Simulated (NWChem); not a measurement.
# AlH2SF: polarizability calculation

- system: AlH2SF
- method: CAM-PBE0/x2c-SVPall-2c, RKS, DKH3 (NWChem 7.3.0)

Some settings of this run were made unusual or wrong on purpose.

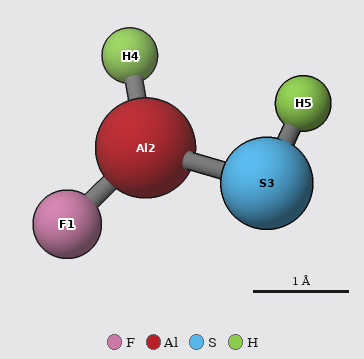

Fig. 1: The input geometry (ball-and-stick view, seen at a tilt; atoms are numbered from 1 in the order of the input). Sticks mark near contacts. Bond lengths as drawn: Al–F 1.15 Å, Al–H 1.10 Å, Al–S 1.52 Å and H–S 0.94 Å.

**Input**
```
echo
start alfh2s
title "AlFH2S"
memory 2200 mb
geometry units angstroms noautosym nocenter noautoz
   F    -0.842450   -1.075060    0.614250
   Al   -0.359730   -0.216370    0.017360
   S     1.075270    0.127820    0.373450
   H    -0.938770    0.301280   -0.759640
   H     1.100610    0.810740   -0.274470
end
basis spherical
   F library x2c-SVPall-2c
   Al library x2c-SVPall-2c
   S library x2c-SVPall-2c
   H library x2c-SVPall-2c
end
relativistic
   douglas-kroll dk3
end
dft
   xc xcampbe96 1.0 cpbe96 1.0 hfexch 1.0
   cam 0.30 cam_alpha 0.25 cam_beta 0.75
   grid fine
   direct
   iterations 50
   mulliken
   print low
end
property
   response 1 0.0428
end
task dft property
```

Machine: 1 thread of Intel Xeon (Sapphire Rapids), 16 GiB of memory available, shared host.

Launch command:
```bash
nwchem alfh2s.nw > alfh2s.out
```

**Log**
```
============================== echo of input deck ==============================
echo
start alfh2s
title "AlFH2S"
memory 2200 mb
geometry units angstroms noautosym nocenter noautoz
   F    -0.842450   -1.075060    0.614250
   Al   -0.359730   -0.216370    0.017360
   S     1.075270    0.127820    0.373450
   H    -0.938770    0.301280   -0.759640
   H     1.100610    0.810740   -0.274470
end
basis spherical
   F library x2c-SVPall-2c
   Al library x2c-SVPall-2c
   S library x2c-SVPall-2c
   H library x2c-SVPall-2c
end
relativistic
   douglas-kroll dk3
end
dft
   xc xcampbe96 1.0 cpbe96 1.0 hfexch 1.0
   cam 0.30 cam_alpha 0.25 cam_beta 0.75
   grid fine
   direct
   iterations 50
   mulliken
   print low
end
property
   response 1 0.0428
end
task dft property
================================================================================

             Northwest Computational Chemistry Package (NWChem) 7.3.0
             --------------------------------------------------------

           Job information
           ---------------

    nwchem branch   = 7.3.0
    use scalapack   = T
    input           = alfh2s.nw
    prefix          = alfh2s.
    data base       = ./alfh2s.db
    status          = startup
    nproc           =        1

           Memory information
           ------------------

    heap     =     72089600 doubles =      550.0 Mbytes
    stack    =     72089597 doubles =      550.0 Mbytes
    global   =    144179200 doubles =     1100.0 Mbytes (distinct from heap & stack)
    total    =    288358397 doubles =     2200.0 Mbytes
    verify   = yes
    hardfail = no

           Directory information
           ---------------------

  0 permanent = .
  0 scratch   = .

                                NWChem Input Module
                                -------------------

                                      AlFH2S
                                      ------

 Scaling coordinates for geometry "geometry" by  1.889725989
 (inverse scale =  0.529177249)

                             Geometry "geometry" -> ""
                             -------------------------

 Output coordinates in angstroms (scale by  1.889725989 to convert to a.u.)

  No.       Tag          Charge          X              Y              Z
 ---- ---------------- ---------- -------------- -------------- --------------
    1 F                    9.0000    -0.84245000    -1.07506000     0.61425000
    2 Al                  13.0000    -0.35973000    -0.21637000     0.01736000
    3 S                   16.0000     1.07527000     0.12782000     0.37345000
    4 H                    1.0000    -0.93877000     0.30128000    -0.75964000
    5 H                    1.0000     1.10061000     0.81074000    -0.27447000

      Atomic Mass
      -----------

      F                 18.998400
      Al                26.981540
      S                 31.972070
      H                  1.007825

 Effective nuclear repulsion energy (a.u.)     186.8045306931

            Nuclear Dipole moment (a.u.)
            ----------------------------
        X                 Y               Z
 ---------------- ---------------- ----------------
     9.6520022538   -17.6334300419    20.2106572424

            XYZ format geometry
            -------------------
     5
 geometry
 F                    -0.84245000    -1.07506000     0.61425000
 Al                   -0.35973000    -0.21637000     0.01736000
 S                     1.07527000     0.12782000     0.37345000
 H                    -0.93877000     0.30128000    -0.75964000
 H                     1.10061000     0.81074000    -0.27447000

 ==============================================================================
                                internuclear distances
 ------------------------------------------------------------------------------
       center one      |      center two      | atomic units |  angstroms
 ------------------------------------------------------------------------------
    2 Al               |   1 F                |     2.17659  |     1.15180
    3 S                |   2 Al               |     2.86871  |     1.51806
    4 H                |   2 Al               |     2.07610  |     1.09863
    5 H                |   3 S                |     1.77958  |     0.94171
 ------------------------------------------------------------------------------
                         number of included internuclear distances:          4
 ==============================================================================

 ==============================================================================
                                 internuclear angles
 ------------------------------------------------------------------------------
        center 1       |       center 2       |       center 3       |  degrees
 ------------------------------------------------------------------------------
    1 F                |   2 Al               |   3 S                |   116.34
    1 F                |   2 Al               |   4 H                |   119.79
    3 S                |   2 Al               |   4 H                |   123.87
    2 Al               |   3 S                |   5 H                |    91.63
 ------------------------------------------------------------------------------
                            number of included internuclear angles:          4
 ==============================================================================

                      Basis "ao basis" -> "" (spherical)
                      -----
  [basis functions not shown]

 Summary of "ao basis" -> "" (spherical)
 ------------------------------------------------------------------------------
       Tag                 Description            Shells   Functions and Types
 ---------------- ------------------------------  ------  ---------------------
 F                       x2c-SVPall-2c               6       14   3s2p1d
 Al                      x2c-SVPall-2c               9       21   4s4p1d
 S                       x2c-SVPall-2c               9       21   4s4p1d
 H                       x2c-SVPall-2c               3        5   2s1p

Douglas-Kroll integrals are switched on !

Integrals for the no-pair equation with
Douglas-Kroll Hamiltonian correct to third order in the external potential
will be computed (3rd-order Douglas-Kroll).

  pbe96 is a nonlocal functional; adding pw91lda local functional.
                              NWChem Property Module
                              ----------------------

                                      AlFH2S

                                 NWChem DFT Module
                                 -----------------

                                      AlFH2S

  int_init: cando_txs set to always be  F
  Caching 1-el integrals
   Time after variat. SCF:      3.2

     ---------------------------------------------
      Total Density - Mulliken Population Analysis
     ---------------------------------------------

    Atom       Charge   Shell Charges
 -----------   ------   -------------------------------------------------------
    1 F    9     9.70   1.99  1.18  0.78  3.87  1.86  0.01
    2 Al  13    11.89   2.00  2.00  0.54  0.13  5.97 -0.02  0.70  0.20  0.38
    3 S   16    15.96   2.00  1.99  1.10  0.43  5.93  0.02  2.13  2.30  0.06
    4 H    1     1.39   0.97  0.42  0.01
    5 H    1     1.06   0.89  0.10  0.08
   Time prior to 1st pass:      3.2

           Memory utilization after 1st SCF pass:
           Heap Space remaining (MW):       37.03            37034528
          Stack Space remaining (MW):       72.09            72089092

   convergence    iter        energy       DeltaE   RMS-Dens  Diis-err    time
 ---------------- ----- ----------------- --------- --------- ---------  ------
 d= 0,ls=0.0,diis     1   -741.2758840215 -9.28D+02  1.32D-02  9.28D-01     6.0
 d= 0,ls=0.0,diis     2   -741.3067720665 -3.09D-02  5.16D-03  5.66D-01     8.8
 d= 0,ls=0.0,diis     3   -741.3467398717 -4.00D-02  9.08D-04  4.88D-03    11.6
 d= 0,ls=0.0,diis     4   -741.3472288492 -4.89D-04  2.21D-04  1.93D-04    14.4
 d= 0,ls=0.0,diis     5   -741.3472507874 -2.19D-05  9.33D-05  9.11D-06    17.2
  Resetting Diis
 d= 0,ls=0.0,diis     6   -741.3472535299 -2.74D-06  1.58D-05  2.98D-07    20.0
 d= 0,ls=0.0,diis     7   -741.3472536228 -9.28D-08  3.72D-06  2.38D-08    22.7

         Total DFT energy =     -741.347253622765
      One electron energy =    -1400.486302380134
           Coulomb energy =      528.427652929262
    Exchange-Corr. energy =      -56.093134864973
 Nuclear repulsion energy =      186.804530693080

 Numeric. integr. density =       39.999999856150

     Total iterative time =     19.5s

     ---------------------------------------------
      Total Density - Mulliken Population Analysis
     ---------------------------------------------

    Atom       Charge   Shell Charges
 -----------   ------   -------------------------------------------------------
    1 F    9     9.50   1.99  1.11  0.86  3.57  1.96  0.01
    2 Al  13    12.09   2.00  1.99  0.40  0.09  5.94  0.00  0.91  0.22  0.54
    3 S   16    15.85   2.00  1.98  1.06  0.46  5.90  0.05  2.06  2.28  0.06
    4 H    1     1.43   0.95  0.47  0.01
    5 H    1     1.12   0.99  0.06  0.07

     -------------------------------------------
      Total Density - Lowdin Population Analysis
     -------------------------------------------

    Atom       Charge   Shell Charges
 -----------   ------   -------------------------------------------------------
    1 F    9     8.94   1.98  0.92  0.61  3.43  1.97  0.04
    2 Al  13    13.22   2.00  1.90  0.39  0.21  4.09  1.70  1.30  0.54  1.09
    3 S   16    15.47   2.00  1.94  0.71  0.49  3.65  2.17  2.14  2.25  0.12
    4 H    1     1.21   0.71  0.43  0.07
    5 H    1     1.16   0.71  0.21  0.23
 *** CALLING NEW AORESP DRIVER FOR CLOSED AND OPEN SHELLS ***
 Entering AOResponse driver routine

          ****************
          *** RESPONSE ***
          ****************

          -----------------------------------------------
          Solving response equations for perturbing field
          -----------------------------------------------

 number of frequencies:     1
 frequency in a.u.:  0.4280000E-01
 Perturbing field: electric
 Using El. Dipole Length Gauge

 Setting up CPKS with frequency omega =      0.04280000 a.u.

  int_init: cando_txs set to always be  F

                            NWChem Dynamic CPHF Module
                            --------------------------

  int_init: cando_txs set to always be  F
    scftype = RHF
    nclosed =   20
      nopen =    0
  variables =     1840
  num. vecs =        3
  tolerance =   1.0D-04
  max. iter =   50

 SCF residual:    9.1414088705899941E-005

Iterative solution of linear equations
  No. of variables     1840
  No. of equations        3
  Maximum subspace       30
       Convergence  1.0D-04
        Start time     27.0

 ga_lkain filestub:cphf_sol
 ga_lkain filesoln:./alfh2s.cphf_sol

   iter   nsub   residual    time
   ----  ------  --------  ---------
     1      3    8.97D-01      32.8
     2      6    4.50D-01      40.6
     3      9    2.23D-01      46.5
     4     12    5.30D-02      52.4
     5     15    1.84D-02      59.0
     6     18    3.78D-03      65.1
     7     21    3.87D-04      71.2
     8     24    1.38D-04      77.1
     9     27    1.48D-05      82.9
  int_init: cando_txs set to always be  F

 Electric Dipole Response Matrix (nonzero elements):

              1        2        3
    1   26.7358   0.6659   1.5477
    2    0.6659  20.8544   1.5893
    3    1.5477   1.5893  21.3754

 ------------------------------------------
 average:        22.98853 + I       0.00000

 DFT Linear Response polarizability / au
 Frequency  =       0.0428000 / au
 Wavelength =    1064.5643224 / nm
              X              Y              Z
 -----------------------------------------------
 X      26.7357923      0.6658935      1.5477062
 Y       0.6658973     20.8543645      1.5893012
 Z       1.5477026      1.5892995     21.3754182
 -----------------------------------------------
 Eigenvalues =      27.3304032     19.4666082     22.1685637
 Isotropic   =      22.9885250
 Anisotropic =       6.9204199
 -----------------------------------------------

 Magnetic Dipole Response Matrix (nonzero elements):
 Optical rotation tensor Beta

              1        2        3
    1    0.6832   0.0606  -2.9071
    2   -0.6913  -1.6664   5.2323
    3    1.0734  -6.0184   0.9878

 ------------------------------------------
 average:         0.00151 + I       0.00000

 Principal components and PAS (Real part)
                 -6.25515
                  6.05938
                  0.20031
 ------------------------
 average:         0.00151

              1        2        3
    1   -0.2715  -0.4045   0.8733
    2    0.7252   0.5106   0.4619
    3   -0.6328   0.7587   0.1547
 Exiting AOResponse driver routine

 Task  times  cpu:       82.9s     wall:       82.9s
 Total times  cpu:       82.9s     wall:       82.9s
```

**What the run reported**

| quantity | value |
| --- | --- |
| outcome | converged |
| total energy | −741.347254 hartree |
| wall time | 84 s |
| peak memory | 0.21 GiB |

**What went wrong**

Some settings of this run were drawn to be unusual or wrong (geometry set to all distances times 0.7 (from PBE0-D4/def2-TZVP)). It converged; results that depend on the unusual settings are not reference values.
